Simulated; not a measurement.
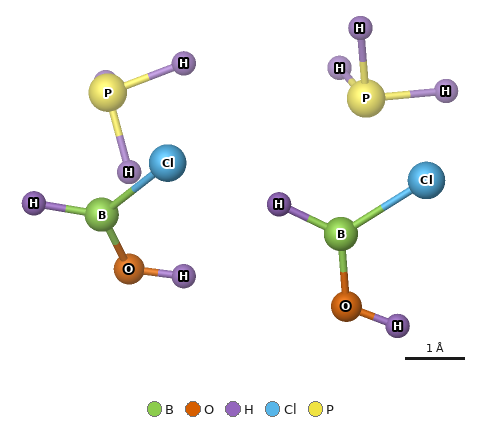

Two geometries of BPH₅OCl, drawn at one scale. One is the start of a relaxation, the other its converged end. A ball-and-stick model, seen from a free direction.

Computed with RHF/def2-SVP. (no spin polarisation; force threshold 0.03 eV/Å; at most 50 steps)

Which one is relaxed?

The right one is the relaxed one. The run was meant to prepare an end point of a later path (reaction) calculation, from a guessed geometry; whether the relaxed structure still is that end point isn't judged here. After 37 accepted moves (45 points after the start) the energy has fallen by 7.43 kcal/mol. Largest force component: 1.4 eV/Å at the start, 0.026 eV/Å at the end. The line search rejected the trial steps at points 10, 13, 21, 23, 29, 36, 42, 44 of the run, counted from 0. The forces were under the threshold at step 9 (counted from 0), but the run went on from there. The largest move after the best rigid fit is that of an H atom, 2.09 Å. Largest moves by element: H 2.09 Å, O 1.06 Å, P 0.65 Å, Cl 0.53 Å, B 0.47 Å. Among the contacts that change: B–O 1.366 → 1.330 Å, B–Cl 1.780 → 1.788 Å.

Limits of the set-up: the start holds two separate molecules, 2.2 Å apart at their closest, whose relative position is a soft coordinate and is computed without a dispersion correction; Hartree-Fock leaves out electron correlation.

Cost: the run behind this (9 atoms in its input) needed 50 s on 2 threads of Arm Neoverse V1, with a peak memory of 0.16 GiB. Launch command: `dft run input.yaml --threads 2 --pin off --max-ram 3072MiB --backend cpu --events-out ev --progress --plain --runs-dir out`. The host was shared, and the program was a development build.
